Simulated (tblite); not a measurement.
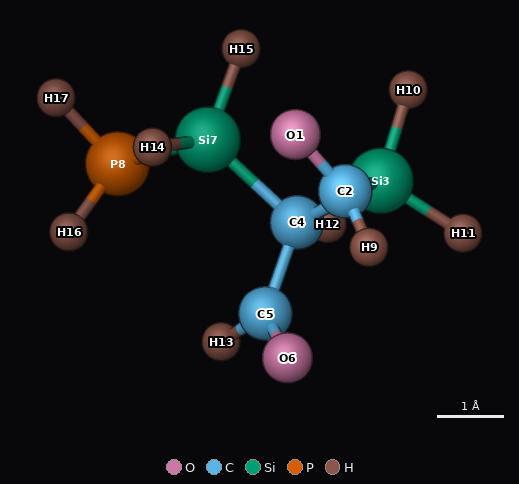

**Figure 1.** The starting structure (ball-and-stick view, seen at a tilt; atoms are numbered from 1 in the order of the input). Bond lengths as drawn: C–C 1.49 Å, C–H 1.09 to 1.11 Å, C–O 1.23 to 1.24 Å, C–Si 1.85 to 1.88 Å, H–P 1.40 to 1.41 Å, H–Si 1.48 to 1.50 Å and P–Si 2.24 Å.

**Run report: C$_{3}$H$_{9}$O$_{2}$PSi$_{2}$, geometry relaxation**

System: C$_{3}$H$_{9}$O$_{2}$PSi$_{2}$.
Method: GFN2-xTB geometry optimisation, gas phase (tblite 0.8.0).

It belongs to a series of runs on one base structure; here: H on C replaced by CHO.

**The input**
```
{"job": {"kind": "relax", "xc": "GFN2-xTB", "basis": "xTB"}, "charge": 0, "multiplicity": 1}
O     -0.536900     2.965300    -0.375400
C     -1.382400     2.179000    -0.799900
Si    -1.747100     0.659400     0.250100
C     -0.494000    -0.688100     0.018200
C     -0.253000    -1.097400    -1.398200
O     -0.765800    -0.541200    -2.377500
Si     1.037300    -0.074700     0.868100
P      2.473600    -1.775900     1.095600
H     -1.913500     2.283300    -1.741100
H     -1.919500     0.986000     1.697200
H     -3.088400     0.108200    -0.136500
H     -0.872000    -1.591700     0.541500
H      0.407700    -1.964500    -1.547800
H      1.755000     0.942600     0.072200
H      0.765100     0.400300     2.254700
H      2.999300    -1.739700    -0.205300
H      3.527500    -1.038900     1.673500
```

The first line tells a small driver script what to run in tblite; the rest is the geometry in Å.

Run on 1 CPU thread, shared host.

Command:
```bash
OMP_NUM_THREADS=1 python <driver script> task.json out
```

**The program's output**
```
step      E/eV     max force
  0    -681.08728    2.506
  1    -681.23893    3.049
  2    -681.35843    0.541
  3    -681.39078    0.607
  4    -681.44384    0.555
  5    -681.46171    0.444
  6    -681.47592    0.415
  7    -681.48539    0.240
  8    -681.49594    0.258
  9    -681.50552    0.230
 10    -681.51498    0.270
 11    -681.52307    0.229
 12    -681.53100    0.192
 13    -681.53876    0.219
 14    -681.54570    0.210
 15    -681.55146    0.222
 16    -681.55649    0.185
 17    -681.56103    0.168
 18    -681.56502    0.163
 19    -681.56851    0.129
 20    -681.57201    0.154
 21    -681.57606    0.209
 22    -681.58081    0.278
 23    -681.58619    0.278
 24    -681.59189    0.205
 25    -681.59737    0.211
 26    -681.60219    0.184
 27    -681.60583    0.125
 28    -681.60794    0.092
 29    -681.60920    0.089
 30    -681.61041    0.119
 31    -681.61186    0.110
 32    -681.61343    0.119
 33    -681.61479    0.100
 34    -681.61588    0.077
 35    -681.61699    0.085
 36    -681.61829    0.099
 37    -681.61973    0.125
 38    -681.62118    0.104
 39    -681.62251    0.130
 40    -681.62365    0.128
 41    -681.62460    0.101
 42    -681.62531    0.070
 43    -681.62575    0.053
 44    -681.62603    0.048
 45    -681.62648    0.061
 46    -681.62699    0.072
 47    -681.62754    0.069
 48    -681.62797    0.058
 49    -681.62831    0.044
 50    -681.62863    0.041
 51    -681.62897    0.046
 52    -681.62925    0.051
 53    -681.62944    0.047
 54    -681.62957    0.028
 55    -681.62970    0.026
 56    -681.62981    0.029
 57    -681.62989    0.037
 58    -681.62995    0.026
 59    -681.63001    0.019
 60    -681.63008    0.030
 61    -681.63016    0.030
 62    -681.63021    0.033
 63    -681.63025    0.014
 64    -681.63028    0.016
 65    -681.63032    0.029
 66    -681.63038    0.040
 67    -681.63046    0.038
 68    -681.63051    0.019
 69    -681.63054    0.013
 70    -681.63056    0.016
 71    -681.63061    0.026
 72    -681.63067    0.027
 73    -681.63073    0.017
 74    -681.63076    0.012
 75    -681.63078    0.009
```

**Trajectory as extended XYZ (Å, eV, eV/Å), 13 of the 76 frames kept, from step=0 to step=75**
```
17
Properties=species:S:1:pos:R:3:forces:R:3 step=0 energy=-681.08728
O    -0.5369    2.9653   -0.3754   -1.1510  -0.6630  -1.0540
C    -1.3824    2.1790   -0.7999    1.4620   0.6750   1.2160
Si   -1.7471    0.6594    0.2501   -2.3250  -0.0990   0.4320
C    -0.4940   -0.6881    0.0182   -0.3430  -1.4490  -0.6920
C    -0.2530   -1.0974   -1.3982   -1.2970   1.2970  -1.4690
O    -0.7658   -0.5412   -2.3775    1.0580  -0.8940   2.0880
Si    1.0373   -0.0747    0.8681    1.8400   0.5400   0.7260
P     2.4736   -1.7759    1.0956    0.4560  -0.2390   0.0110
H    -1.9135    2.2833   -1.7411    0.0490   0.4910  -0.3940
H    -1.9195    0.9860    1.6972    0.2900   0.0150  -0.5020
H    -3.0884    0.1082   -0.1365    0.4250   0.2030  -0.0260
H    -0.8720   -1.5917    0.5415    0.3910   0.3240  -0.1420
H     0.4077   -1.9645   -1.5478    0.0390  -0.0370   0.1070
H     1.7550    0.9426    0.0722   -0.3500   0.0410   0.1200
H     0.7651    0.4003    2.2547   -0.0230  -0.1260  -0.4580
H     2.9993   -1.7397   -0.2053   -0.0800   0.1160   0.4000
H     3.5275   -1.0389    1.6735   -0.4410  -0.1960  -0.3630
17
Properties=species:S:1:pos:R:3:forces:R:3 step=6 energy=-681.47592
O    -0.5476    2.9795   -0.4357    0.2830   0.0250   0.3020
C    -1.3735    2.1720   -0.7689   -0.1830  -0.1200  -0.1580
Si   -1.8631    0.6191    0.2587    0.0020   0.1020  -0.1600
C    -0.4971   -0.6975    0.0337   -0.0260  -0.1310  -0.0250
C    -0.2805   -1.0816   -1.3799    0.0860   0.1790   0.0440
O    -0.7491   -0.5122   -2.3335    0.0180   0.0580   0.2210
Si    1.1365   -0.0868    0.8757   -0.1520   0.0320  -0.1080
P     2.5020   -1.8441    1.1111   -0.0250   0.0580  -0.0460
H    -1.8766    2.3272   -1.7387   -0.1810  -0.1110  -0.1450
H    -1.8874    0.9987    1.6742   -0.0280  -0.0080  -0.0470
H    -3.1551    0.0966   -0.1822   -0.0050   0.0390  -0.0640
H    -0.8108   -1.6086    0.5531    0.1920   0.0160   0.1200
H     0.3978   -1.9546   -1.5270   -0.1220   0.0650   0.0870
H     1.7236    0.9884    0.0692   -0.0610  -0.0060   0.0520
H     0.7629    0.3915    2.2154    0.0680  -0.0440  -0.0790
H     3.0052   -1.7227   -0.1712    0.0600  -0.0860  -0.0440
H     3.5059   -1.0529    1.6355    0.0740  -0.0690   0.0490
17
Properties=species:S:1:pos:R:3:forces:R:3 step=12 energy=-681.53100
O    -0.5329    2.9223   -0.4077   -0.0310  -0.0560  -0.1030
C    -1.3851    2.1602   -0.7921   -0.0410  -0.1410   0.0030
Si   -1.8977    0.6113    0.2211    0.1810  -0.0620  -0.0090
C    -0.5132   -0.7005    0.0668    0.1060  -0.1530   0.0340
C    -0.2830   -1.0491   -1.3382   -0.1340   0.0640  -0.0110
O    -0.7430   -0.4327   -2.2694    0.1090  -0.0040   0.1100
Si    1.1397   -0.0832    0.8463   -0.0310   0.0980   0.0010
P     2.5003   -1.8413    1.0929   -0.0580  -0.0490  -0.0360
H    -1.8928    2.3307   -1.7643    0.0890   0.0860   0.0520
H    -1.8923    0.9999    1.6280   -0.1110   0.0500   0.0880
H    -3.1843    0.1076   -0.2337   -0.0810  -0.0570  -0.0890
H    -0.7240   -1.6249    0.6149   -0.1100   0.1010   0.0320
H     0.3675   -1.9362   -1.4951   -0.0370   0.0430  -0.0890
H     1.6914    1.0193    0.0738    0.0480   0.0970  -0.1090
H     0.7854    0.3739    2.1846    0.0050   0.0300   0.1710
H     3.0352   -1.7547   -0.1769    0.0550  -0.0430  -0.0790
H     3.5221   -1.0906    1.6384    0.0410  -0.0030   0.0350
17
Properties=species:S:1:pos:R:3:forces:R:3 step=19 energy=-681.56851
O    -0.5089    2.8485   -0.4174    0.0320  -0.0480  -0.1060
C    -1.3856    2.1185   -0.8130   -0.0060  -0.0180   0.0660
Si   -1.9101    0.5786    0.2089    0.0230   0.0830  -0.0050
C    -0.5021   -0.7180    0.1125   -0.0370   0.0810   0.0350
C    -0.2844   -1.0279   -1.3008   -0.1230   0.0100   0.0120
O    -0.7204   -0.3421   -2.1963    0.0520   0.0190   0.0470
Si    1.1543   -0.0308    0.8455    0.0100  -0.0730  -0.0110
P     2.4887   -1.8320    1.0542   -0.0680   0.0240  -0.0070
H    -1.8943    2.3466   -1.7740    0.0570  -0.0480   0.1050
H    -1.9608    1.0153    1.6102   -0.0900  -0.0350  -0.0650
H    -3.1912    0.0896   -0.3000    0.0710  -0.0770  -0.0010
H    -0.7176   -1.6235    0.6877    0.0440   0.0490  -0.0790
H     0.3264   -1.9245   -1.5226    0.0170  -0.0170   0.0090
H     1.6785    1.0719    0.0380   -0.0360  -0.0490   0.0530
H     0.8173    0.3728    2.2161    0.0640   0.0390  -0.0340
H     3.0729   -1.7922   -0.2008   -0.0240   0.0650   0.0010
H     3.5302   -1.1388    1.6411    0.0140  -0.0040  -0.0180
17
Properties=species:S:1:pos:R:3:forces:R:3 step=25 energy=-681.59737
O    -0.4164    2.7635   -0.4793    0.0220  -0.0350   0.0160
C    -1.3629    2.0883   -0.8047    0.1280  -0.0040  -0.0900
Si   -1.9283    0.5728    0.2059   -0.0880  -0.0400   0.1230
C    -0.5022   -0.6987    0.1558   -0.0600   0.0030   0.0400
C    -0.3003   -0.9954   -1.2568    0.0820   0.1110  -0.0680
O    -0.6858   -0.2418   -2.1209   -0.0780   0.0540  -0.1880
Si    1.1617   -0.0097    0.8463    0.0610  -0.0060   0.0530
P     2.4641   -1.8320    1.0160    0.0760  -0.0230  -0.0070
H    -1.8938    2.3194   -1.7442   -0.0690   0.0680  -0.0580
H    -2.1073    1.0162    1.5898   -0.0200  -0.0440   0.0160
H    -3.1457    0.0010   -0.3704    0.0580   0.0050  -0.0130
H    -0.7058   -1.6027    0.7222   -0.0100  -0.1430   0.1060
H     0.2633   -1.9082   -1.5297   -0.0150  -0.0330   0.1090
H     1.6484    1.0953    0.0312    0.0450   0.0060  -0.0230
H     0.8977    0.4057    2.2269   -0.0160   0.0260   0.0020
H     3.0783   -1.7700   -0.2223   -0.0750   0.0420  -0.0540
H     3.5281   -1.1917    1.6235   -0.0440   0.0130   0.0340
17
Properties=species:S:1:pos:R:3:forces:R:3 step=31 energy=-681.61186
O    -0.3679    2.7154   -0.5119    0.0250  -0.0790  -0.0130
C    -1.3396    2.0658   -0.8149   -0.0030   0.0500   0.0290
Si   -1.9400    0.5755    0.2234   -0.0030  -0.0830   0.0100
C    -0.5093   -0.6899    0.1751    0.0330  -0.0100  -0.0490
C    -0.3051   -0.9644   -1.2481    0.0140  -0.0340  -0.0020
O    -0.6760   -0.2104   -2.1205    0.0230  -0.0390   0.1000
Si    1.1703   -0.0079    0.8560   -0.0720   0.0430   0.0010
P     2.4627   -1.8375    0.9992    0.0320  -0.0080  -0.0030
H    -1.8986    2.3241   -1.7328   -0.0150   0.0180  -0.0380
H    -2.1776    1.0041    1.6004    0.0070  -0.0020   0.0160
H    -3.1119   -0.0368   -0.3996   -0.0280   0.0420  -0.0080
H    -0.7025   -1.6109    0.7311    0.0100   0.0520  -0.0370
H     0.2357   -1.8982   -1.5072   -0.0090   0.0560   0.0330
H     1.6543    1.0915    0.0284    0.0470  -0.0310   0.0000
H     0.9245    0.4311    2.2337   -0.0220  -0.0010  -0.0090
H     3.0543   -1.7374   -0.2487   -0.0170   0.0340  -0.0030
H     3.5197   -1.2019    1.6260   -0.0220  -0.0080  -0.0260
17
Properties=species:S:1:pos:R:3:forces:R:3 step=38 energy=-681.62118
O    -0.3156    2.6261   -0.5411    0.0280   0.0080   0.0210
C    -1.3395    2.0475   -0.8138    0.0510  -0.0800  -0.0430
Si   -1.9578    0.5631    0.2313   -0.0010   0.0680  -0.0700
C    -0.5106   -0.6808    0.1860   -0.0260  -0.0190   0.0070
C    -0.2969   -0.9527   -1.2336   -0.0480  -0.0180   0.0280
O    -0.6699   -0.1964   -2.1024    0.0450  -0.0660  -0.0140
Si    1.1630    0.0062    0.8664    0.0160   0.0000  -0.0080
P     2.4528   -1.8328    0.9793   -0.0180   0.0060  -0.0060
H    -1.9014    2.3443   -1.7224   -0.0160  -0.0090   0.0830
H    -2.2078    0.9834    1.6086    0.0030   0.0010   0.0070
H    -3.1215   -0.0264   -0.4236   -0.0520  -0.0150   0.0080
H    -0.6958   -1.6066    0.7332    0.0030   0.0060   0.0290
H     0.2422   -1.8899   -1.4811    0.0110   0.0830  -0.0490
H     1.7029    1.0659    0.0241    0.0000   0.0130   0.0150
H     0.9124    0.4507    2.2399   -0.0130   0.0160  -0.0010
H     3.0274   -1.6849   -0.2712    0.0040   0.0040  -0.0070
H     3.5090   -1.2046    1.6097    0.0130   0.0020  -0.0010
17
Properties=species:S:1:pos:R:3:forces:R:3 step=44 energy=-681.62603
O    -0.2790    2.5763   -0.5550    0.0190  -0.0200  -0.0100
C    -1.3208    2.0248   -0.8163   -0.0220  -0.0070   0.0190
Si   -1.9719    0.5565    0.2245    0.0090   0.0220  -0.0070
C    -0.5199   -0.6794    0.1930    0.0070  -0.0160  -0.0050
C    -0.2974   -0.9508   -1.2244    0.0150   0.0040  -0.0070
O    -0.6636   -0.1967   -2.0979   -0.0360   0.0100  -0.0090
Si    1.1565    0.0167    0.8688    0.0180  -0.0150  -0.0120
P     2.4446   -1.8275    0.9667   -0.0180   0.0100  -0.0080
H    -1.9064    2.3535   -1.6969    0.0300   0.0130   0.0130
H    -2.2197    0.9741    1.6032   -0.0140   0.0170   0.0070
H    -3.1438   -0.0199   -0.4303   -0.0100  -0.0080   0.0120
H    -0.6948   -1.6006    0.7507   -0.0060  -0.0140  -0.0030
H     0.2571   -1.8733   -1.4788    0.0390  -0.0280   0.0050
H     1.7285    1.0592    0.0268   -0.0280   0.0230   0.0150
H     0.9011    0.4653    2.2405   -0.0070   0.0130  -0.0150
H     3.0168   -1.6576   -0.2818   -0.0030  -0.0140  -0.0200
H     3.5057   -1.2084    1.5967    0.0080   0.0100   0.0250
17
Properties=species:S:1:pos:R:3:forces:R:3 step=50 energy=-681.62863
O    -0.2493    2.5364   -0.5634    0.0180  -0.0080   0.0140
C    -1.3101    2.0155   -0.8113    0.0120   0.0030   0.0020
Si   -1.9766    0.5530    0.2243   -0.0040  -0.0310   0.0260
C    -0.5232   -0.6849    0.1906   -0.0140   0.0220   0.0210
C    -0.2930   -0.9550   -1.2255   -0.0020   0.0030   0.0200
O    -0.6773   -0.2101   -2.0993   -0.0210  -0.0110  -0.0280
Si    1.1533    0.0188    0.8646   -0.0260   0.0190  -0.0030
P     2.4424   -1.8215    0.9586   -0.0080  -0.0160   0.0080
H    -1.8974    2.3703   -1.6783   -0.0120   0.0140  -0.0190
H    -2.2280    0.9785    1.6023    0.0070   0.0000  -0.0230
H    -3.1604   -0.0152   -0.4199    0.0310   0.0030   0.0090
H    -0.6970   -1.6048    0.7513    0.0100  -0.0070  -0.0150
H     0.2882   -1.8641   -1.4749    0.0070   0.0080  -0.0050
H     1.7277    1.0702    0.0373   -0.0080   0.0110  -0.0160
H     0.8862    0.4801    2.2291   -0.0020  -0.0080   0.0130
H     3.0063   -1.6500   -0.2953    0.0200   0.0010   0.0300
H     3.5011   -1.2050    1.5992   -0.0080  -0.0030  -0.0350
17
Properties=species:S:1:pos:R:3:forces:R:3 step=56 energy=-681.62981
O    -0.2381    2.5216   -0.5608   -0.0170  -0.0160  -0.0030
C    -1.3049    2.0122   -0.8093    0.0190   0.0220   0.0040
Si   -1.9764    0.5508    0.2261   -0.0030   0.0040  -0.0060
C    -0.5249   -0.6856    0.1893    0.0080   0.0000  -0.0120
C    -0.2929   -0.9563   -1.2269   -0.0130  -0.0040  -0.0160
O    -0.6925   -0.2245   -2.1050   -0.0090  -0.0060   0.0140
Si    1.1481    0.0238    0.8622    0.0100   0.0040   0.0090
P     2.4362   -1.8201    0.9589    0.0120   0.0180   0.0010
H    -1.8920    2.3806   -1.6722    0.0040  -0.0070   0.0080
H    -2.2253    0.9843    1.6005    0.0050   0.0040   0.0070
H    -3.1613   -0.0143   -0.4128   -0.0060  -0.0120  -0.0140
H    -0.6944   -1.6091    0.7456    0.0060   0.0060   0.0020
H     0.3044   -1.8565   -1.4734   -0.0020   0.0150   0.0050
H     1.7206    1.0782    0.0368    0.0010  -0.0090  -0.0070
H     0.8783    0.4810    2.2282    0.0020  -0.0090   0.0040
H     3.0103   -1.6514   -0.2900   -0.0080  -0.0060  -0.0020
H     3.4979   -1.2026    1.5919   -0.0110  -0.0020   0.0080
17
Properties=species:S:1:pos:R:3:forces:R:3 step=62 energy=-681.63021
O    -0.2302    2.5097   -0.5606    0.0150   0.0110   0.0080
C    -1.3019    2.0108   -0.8066   -0.0240  -0.0220  -0.0060
Si   -1.9797    0.5492    0.2253    0.0050   0.0060  -0.0070
C    -0.5245   -0.6828    0.1887    0.0010  -0.0050  -0.0020
C    -0.2963   -0.9551   -1.2276    0.0080   0.0040   0.0050
O    -0.7065   -0.2292   -2.1055   -0.0140  -0.0020   0.0010
Si    1.1475    0.0282    0.8628    0.0030  -0.0060  -0.0060
P     2.4345   -1.8157    0.9588   -0.0040  -0.0120   0.0070
H    -1.8884    2.3841   -1.6674    0.0020   0.0060   0.0000
H    -2.2239    0.9864    1.5998   -0.0060  -0.0040  -0.0010
H    -3.1613   -0.0195   -0.4182    0.0040   0.0020   0.0010
H    -0.6890   -1.6068    0.7455   -0.0030   0.0030   0.0050
H     0.3105   -1.8489   -1.4726   -0.0030   0.0040  -0.0080
H     1.7211    1.0769    0.0320    0.0090   0.0030   0.0020
H     0.8772    0.4780    2.2313    0.0050   0.0020  -0.0050
H     3.0085   -1.6524   -0.2906   -0.0010   0.0040   0.0040
H     3.4954   -1.2008    1.5942    0.0040   0.0060   0.0020
17
Properties=species:S:1:pos:R:3:forces:R:3 step=69 energy=-681.63054
O    -0.2260    2.5012   -0.5582    0.0060   0.0090  -0.0040
C    -1.3005    2.0086   -0.8061   -0.0040   0.0030   0.0040
Si   -1.9800    0.5475    0.2228   -0.0050   0.0010   0.0010
C    -0.5222   -0.6812    0.1887   -0.0040  -0.0030   0.0030
C    -0.3003   -0.9536   -1.2283   -0.0040   0.0000   0.0020
O    -0.7277   -0.2327   -2.1025   -0.0040  -0.0010  -0.0040
Si    1.1508    0.0283    0.8602   -0.0050   0.0030   0.0010
P     2.4344   -1.8172    0.9636   -0.0030   0.0030  -0.0010
H    -1.8856    2.3891   -1.6643    0.0000   0.0030  -0.0020
H    -2.2284    0.9843    1.5966   -0.0050  -0.0040   0.0020
H    -3.1582   -0.0241   -0.4228   -0.0050   0.0000  -0.0020
H    -0.6867   -1.6029    0.7489    0.0050  -0.0100  -0.0040
H     0.3144   -1.8397   -1.4793    0.0000   0.0000  -0.0030
H     1.7280    1.0760    0.0303    0.0090  -0.0040   0.0030
H     0.8818    0.4773    2.2289    0.0010   0.0110   0.0010
H     3.0057   -1.6516   -0.2864    0.0100  -0.0080  -0.0010
H     3.4935   -1.1972    1.5972    0.0070  -0.0010   0.0020
17
Properties=species:S:1:pos:R:3:forces:R:3 step=75 energy=-681.63078
O    -0.2229    2.4988   -0.5579   -0.0060  -0.0060   0.0020
C    -1.2998    2.0102   -0.8044    0.0070   0.0010   0.0030
Si   -1.9818    0.5465    0.2210    0.0010  -0.0040   0.0010
C    -0.5223   -0.6820    0.1887    0.0040   0.0070  -0.0010
C    -0.3053   -0.9533   -1.2294    0.0000   0.0020  -0.0030
O    -0.7463   -0.2370   -2.1008    0.0000   0.0010   0.0010
Si    1.1510    0.0295    0.8591    0.0040   0.0010   0.0010
P     2.4349   -1.8162    0.9677    0.0040  -0.0040   0.0010
H    -1.8836    2.3944   -1.6621   -0.0050  -0.0040   0.0070
H    -2.2349    0.9798    1.5956   -0.0010  -0.0030  -0.0040
H    -3.1587   -0.0260   -0.4264    0.0010   0.0050  -0.0010
H    -0.6825   -1.6052    0.7485   -0.0010   0.0050  -0.0060
H     0.3169   -1.8325   -1.4855   -0.0020  -0.0030   0.0040
H     1.7393    1.0723    0.0308   -0.0030   0.0000  -0.0060
H     0.8851    0.4842    2.2266   -0.0050   0.0070  -0.0020
H     3.0092   -1.6562   -0.2819    0.0020  -0.0050   0.0020
H     3.4947   -1.1954    1.5997   -0.0010  -0.0010   0.0020
```

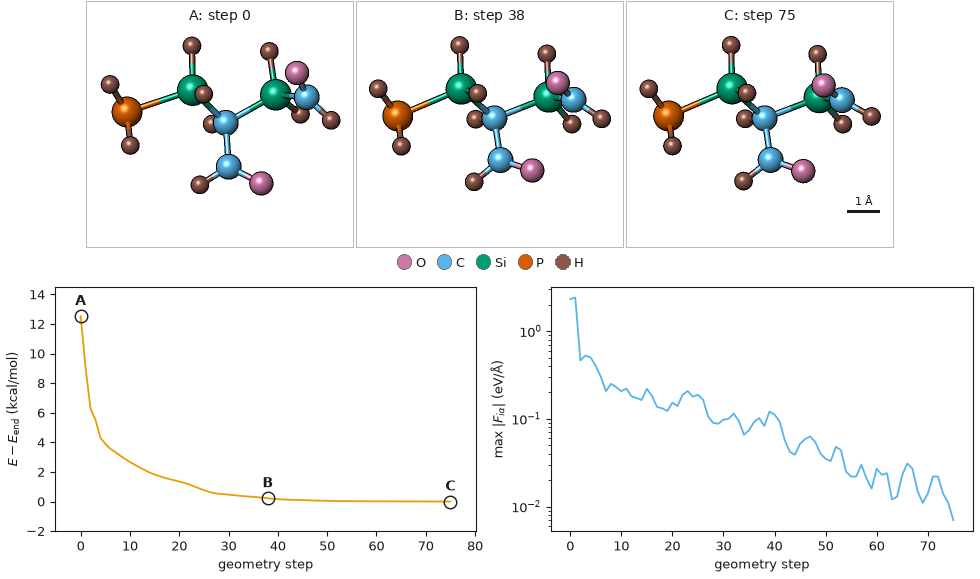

**Figure 2.** Frames of the relaxation (ball-and-stick view, seen at a tilt) above the curves, on which the letters mark them (steps are counted from 0).

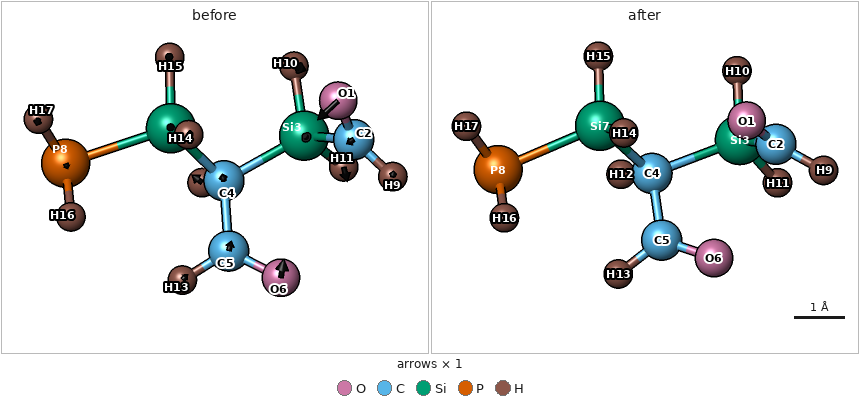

**Figure 3.** Before (left) and after (right) the relaxation, at one scale (ball-and-stick view, seen at a tilt). The black arrows give the displacements, at true length. O1 moves most after the best rigid fit: 0.59 Å. Largest moves by element: O 0.59 Å, H 0.33 Å, Si 0.26 Å, C 0.23 Å, P 0.14 Å. Among the contacts that change: C4–Si7 1.856 → 1.938 Å, Si3–C4 1.855 → 1.908 Å, Si3–H11 1.501 → 1.460 Å, C4–C5 1.494 → 1.460 Å. Among the angles that change: Si3–C4–C5 115.3° → 104.5°, C2–Si3–C4 112.7° → 102.2°, H10–Si3–H11 103.1° → 113.2°. Over 75 geometry steps the energy falls by 12.5 kcal/mol. The largest force component goes from 2.3 to 0.007 eV/Å. (Atoms are counted from 1 in the order of the input.)

**Summary**

- outcome: converged
- total energy: −681.6308 eV
- wall time: 1.2 s
- peak memory: 0.18 GiB

Hardware: one thread of Arm Neoverse N1. The machine was shared with other jobs.
